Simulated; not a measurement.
Run report: Zr₃Si₂, single-point calculation

- system: Zr₃Si₂ (5 atoms in the cell)
- method: DFT, PBE, plane waves, PAW, no spin polarisation

The structure was made by a generator, so it may or may not be a known phase. Figures and captions count atoms from 1; the log counts them from 0 in places.

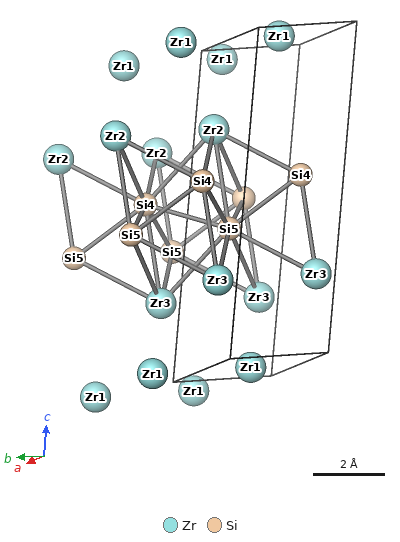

Fig. 1: The input geometry (ball-and-stick view of the reduced cell, repeated 2 × 2 × 1, seen at an oblique angle; atoms are numbered from 1 in the order of the input).

## The input
```yaml
crystal:
  lattice:
    - [0.0, 2.2987623842, 9.1607865118]
    - [2.2979834451, 0.0, 9.1607865118]
    - [2.2979834451, 2.2987623842, 0.0]
  atoms:
    - { symbol: Zr, position: [0.5, 0.5, 0.5] }
    - { symbol: Zr, position: [0.1243677357, 0.1243677357, 0.8756322643] }
    - { symbol: Zr, position: [0.8756322643, 0.8756322643, 0.1243677357] }
    - { symbol: Si, position: [0.7193391778, 0.7193391778, 0.2806608222] }
    - { symbol: Si, position: [0.2806608222, 0.2806608222, 0.7193391778] }
basis:
  ecutwfc: 420
kpoints:
  mp_grid: { grid: [12, 12, 12] }
hamiltonian:
  xc: pbe
scf:
  occupations: { method: tetrahedron }
output:
  forces: true
  eigenvalues: true
  stress: true
```

Hardware: 1 thread of Intel Xeon @ 2.50GHz (Skylake/Cascade Lake), 189 GiB of memory available, shared host.

Launched with:
```bash
dft run input.yaml --threads 1 --pin off --max-ram 2560MiB --backend cpu --events-out ev --progress --plain --runs-dir out
```

## The program's output
```
Warning: output.forces, output.stress, relax.cell or npt_langevin: where a Kohn–Sham band that disperses or a degenerate level is filled in part under the method tetrahedron, the forces or the stress that this run publishes need not agree with its energy (scf.occupations.method in the input reference, under Limitations); prefer a smearing scheme for the forces or the stress
basis.fft_grid_basis auto: the FFT boxes are laid along the combinations [[1, -1, 0], [0, 1, 0], [0, 0, 1]] of the cell's own vectors, 3.250, 9.445 and 3.250 Å long. The dense box has 24×64×24 points. Along the cell's own vectors, as sized, it would have 64×64×24, 2.67 times as many. basis.fft_grid_basis: typed keeps the cell's own vectors: state it where this run's energies or levels are differenced outside the engine with another run's, or held beside a run that keeps those vectors.
Engine: dft, x86_64-unknown-linux-gnu
Pseudopotentials: kind: paw
Pseudopotential: Zr, paw, valence charge 12, recommended cutoff 420 eV (normal), Zr.paw
Pseudopotential: Si, paw, valence charge 4, recommended cutoff 420 eV (normal), Si.paw
Functional definition: PBE
  parameter kappa = 0.804
  parameter beta = 0.06672455060314922
  exchange = pbe_x(kappa = kappa, mu = beta*pi^2/3)
  correlation = pbe_c(beta = beta)
Crystal: 5 atoms, lattice volume = 96.784 Å³
Basis set: ecut = 420 eV, 1915 PW (Γ), FFT grids on a1−a2, a2, a3, exchange–correlation on 48×128×48 points (8 copies of the dense FFT grid, shifted against one another)
Bands: 27, of which v1, the nominal top of the filled ones, is band 22 counted from 1 (21 counted from 0)
Symmetry: 8 space group operations
Space group: Fmmm (ITA 69), of the structure as read, at distance tolerance 4.6e-5 Å
k-points: 280 of 1728
Non-local potential: Zr, projectors of the file, l = 0: 3, l = 1: 2, l = 2: 2, l = 3: 2
Non-local potential: Si, projectors of the file, l = 0: 2, l = 1: 2, l = 2: 2
PAW form: soft (Blöchl's): semilocal exchange-correlation on the pseudo side does not see the compensation charge
PAW one-centre angular grid: Zr, 590 points (default); XC on 64 Gauss nodes
PAW one-centre angular grid: Si, 110 points (default); XC on 64 Gauss nodes
Initial density: superposition of atomic densities (neutral atoms: chi_scale 0, normalization atom), corrected by the library's trained network
Initial wavefunctions: pseudopotential atomic-orbital guess
Functional: x = pbe(κ = 0.804, μ = 0.2195149727645171), c = pbe(β = 0.06672455060314922)
SCF iter   1: F=—  HF=-13824.197067 eV  |F-HF|=—  |Δ(HF+E_count)|=         —  Δρ=3.58e-3  dr2=1.30e-2  ethr=1.77e-3  ⟨swp⟩=6.5  Hψ=34686  notcnv=0
preconditioner: auto → Kerker (q_TF=auto, 2.392 Å⁻¹)  [metal: no gap  n_scr=22 (ndim 8)  ℏωp=16.9 eV  f_vac=0.000]
SCF iter   2: F=—  HF=-13824.195852 eV  |F-HF|=—  |Δ(HF+E_count)|=   1.22e-3  Δρ=2.25e-3  dr2=5.07e-3  ethr=2.95e-5  ⟨swp⟩=1.4  Hψ=10155  notcnv=0  defer=48
SCF iter   3: F=—  HF=-13824.195853 eV  |F-HF|=—  |Δ(HF+E_count)|=   9.03e-7  Δρ=6.09e-4  dr2=1.60e-3  ethr=1.15e-5  ⟨swp⟩=2.1  Hψ=10782  notcnv=0  defer=73
SCF iter   4: F=—  HF=-13824.195752 eV  |F-HF|=—  |Δ(HF+E_count)|=   1.00e-4  Δρ=2.02e-4  dr2=1.56e-4  ethr=3.64e-6  ⟨swp⟩=2.0  Hψ=8895  notcnv=0  defer=73
SCF iter   5: F=—  HF=-13824.195804 eV  |F-HF|=—  |Δ(HF+E_count)|=   5.16e-5  Δρ=6.06e-5  dr2=1.10e-5  ethr=3.56e-7  ⟨swp⟩=1.9  Hψ=8366  notcnv=0  defer=73
SCF iter   6: F=—  HF=-13824.195806 eV  |F-HF|=—  |Δ(HF+E_count)|=   1.62e-6  Δρ=1.19e-5  dr2=2.08e-7  ethr=2.51e-8  ⟨swp⟩=2.1  Hψ=11556  notcnv=0  defer=73
SCF iter   7: F=-13824.195806 eV  HF=-13824.195806 eV  |F-HF|=1.30e-8  |Δ(HF+E_count)|=   7.07e-7  Δρ=2.25e-6  dr2=1.65e-8  ethr=2.27e-10  ⟨swp⟩=4.4  Hψ=25713  notcnv=0
SCF 1 converged in 7 iterations: F = -13824.195806 eV  dr2 = 1.65e-8
  greatest PAW one-centre occupation: 0.996 electrons in one spin orbital (limit 2), on the Zr atom at site 0 (counted from 0), in its partial waves of l = 0
```

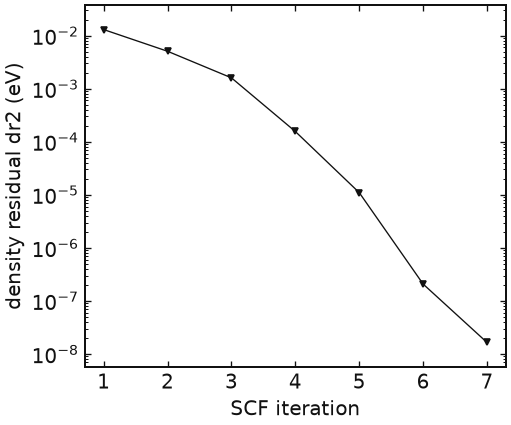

Fig. 2: Convergence of the self-consistent field: density residual dr2 against the SCF iteration. The residual falls at every step.

```
SCF converged after 7 iterations
Stability not checked: this state was not tested for a lower state beside it, because cold or Methfessel-Paxton smearing, or corrected tetrahedra, fill the levels in a way that the test cannot read (fill_not_monotonic; see scf.lower_state_search)
Free energy (F): -13824.195806 eV
Harris-Foulkes:  -13824.195806 eV  (|F-HF|=1.30e-8)
Internal energy: -13824.195804 eV  (E = F + TS)
E sigma→0 (E₀):  -13824.195806 eV
Entropy (-TS):   -0.000002 eV (-0.000 meV/atom)
Fermi energy:    13.069221 eV
--- Per-component energies (eV) ---
  E_band       = -258.811433
  E_kinetic    = 1082.522064
  E_local      = -2142.292634  (includes V_loc(G=0)·N_el)
  E_nonlocal   = 290.927021
  E_hartree    = 712.492155
  E_xc         = -597.511681
  E_vxc        = -669.221366  (∫ρ·V_xc dr)
  E_paw        = -9887.131487  (= ΣΔE_a)
  E_vpaw       = -245.733798  (= ΣTr[D̂ρ^β])
  E_aug_tail   = 0.000086  (compensation charges beyond the density's cutoff)
  E_ewald      = -3283.201328
  E_smearing   = -0.000002  (= −TS)
  E_closure    = 0.000000  (closes the sum)
  Σ components = -13824.195806   (vs F -13824.195806, Δ=0.00e0)
--- Forces (eV/Å), atoms counted from 1 ---
  atom   1  Zr     0.00000000     0.00000000    -0.00000000
  atom   2  Zr     0.00000000     0.00000000     0.02339045
  atom   3  Zr     0.00000000     0.00000000    -0.02339045
  atom   4  Si     0.00000000     0.00000000    -0.00665271
  atom   5  Si     0.00000000     0.00000000     0.00665271
  max |Σ_I F_I| component: 2.60e-18 eV/Å
--- Stress (GPa, compression-positive) ---
        0.033779       0.000000       0.000000
        0.000000       0.024445       0.000000
        0.000000       0.000000       0.117764
  P = ⅓ Tr σ = 0.0587 GPa (0.587 kbar)
--- Band table (eV; the first three rows and the last of 280) ---
  k-point 0: bands = ["-35.6229", "-35.4563", "-35.4361", "-13.8867", "-13.5591", "-13.4766", "-13.4762", "-13.3054", "-13.3008", "-13.3004", "-13.2300", "-13.2299", "1.1109", "6.3484", "8.3070", "9.8587", "11.3090", "11.9041", "12.0923", "12.2691", "12.2737", "13.3711", "13.7521", "14.5124", "14.9386", "14.9408", "14.9935"]
  k-point 1: bands = ["-35.6191", "-35.4535", "-35.4346", "-13.8789", "-13.5948", "-13.4704", "-13.4673", "-13.3655", "-13.2976", "-13.2745", "-13.2626", "-13.2305", "1.2029", "6.4329", "8.4474", "9.9550", "11.1971", "11.3991", "12.0791", "12.3133", "12.3446", "13.3372", "13.8046", "14.1224", "14.8278", "15.0234", "15.1321"]
  k-point 2: bands = ["-35.6085", "-35.4461", "-35.4305", "-13.8608", "-13.6792", "-13.4660", "-13.4537", "-13.4533", "-13.3399", "-13.2895", "-13.2746", "-13.2325", "1.4769", "6.6604", "8.8346", "9.8118", "10.2330", "11.6176", "12.0893", "12.5568", "12.5635", "13.0528", "13.5706", "13.9388", "14.6763", "14.8982", "15.4013"]
  k-point 279: bands = ["-35.6229", "-35.4565", "-35.4359", "-13.8920", "-13.5442", "-13.4768", "-13.4763", "-13.3150", "-13.3003", "-13.2999", "-13.2304", "-13.2303", "1.1225", "6.1273", "9.2140", "9.3520", "11.2258", "11.4999", "12.1286", "12.3035", "12.3080", "13.1540", "14.2517", "14.2551", "14.3218", "14.4831", "16.4910"]
```

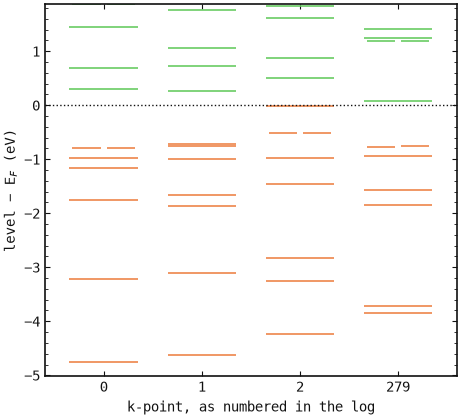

Fig. 3: Kohn–Sham levels near the Fermi level (dotted) at the few k-points that the log prints; levels within 0.02 eV of each other stand side by side. The system is metallic on the full mesh.

## Key numbers

| quantity | value |
| --- | --- |
| outcome | converged |
| space group (tolerance 0.01 Å) | I4/mmm (139) |
| electrons treated | 44 |
| free energy | −13824.1958 eV |
| Fermi energy | 13.069 eV |
| gap on the k-point mesh | none (metallic) |
| pressure | 0.06 GPa |
| largest force (length of the vector) | 0.023 eV/Å |
| wall time | 79 s |
| peak memory | 0.77 GiB |

## Notes

Settings chosen away from the usual ones: scf.occupations.width removed; scf.occupations.method set to tetrahedron (from gaussian). Warnings of the run: forces and stress from tetrahedron occupations may miss the slope of the energy.
